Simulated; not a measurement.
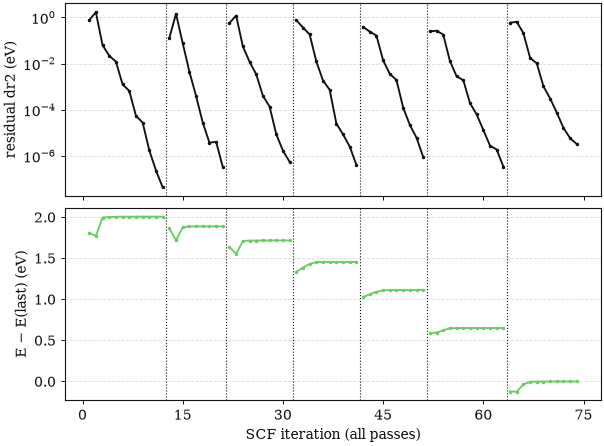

Figure. SCF iterations of a calculation: density residual dr2, Harris–Foulkes energy less its last value. The run: BPd$_{2}$I$_{3}$ (P1, 12 atoms in the cell), by DFT PBE, scalar-relativistic, plane waves, PAW; cutoff 420 eV, 4×4×2 k-mesh, Gaussian smearing of 0.2 eV. Each stretch between dotted lines is the SCF of one geometry step of a relaxation. The starting density is a sum of atomic densities corrected by a trained network.

It was still iterating, at step 74, when the time limit ended it. There are 7 passes, of 12, 9, 10, 10, 10, 12 and 11 iterations. In pass 7, the residual is still falling at the last step (down to 3 × 10⁻⁶). The residual starts near 0.8 and ends near 3 × 10⁻⁶ eV.

The PBE cell relaxation behind this was stopped at its time limit after 9.5 min of wall time on one thread of Intel Xeon 6975P-C (Granite Rapids). Shared host; development build.
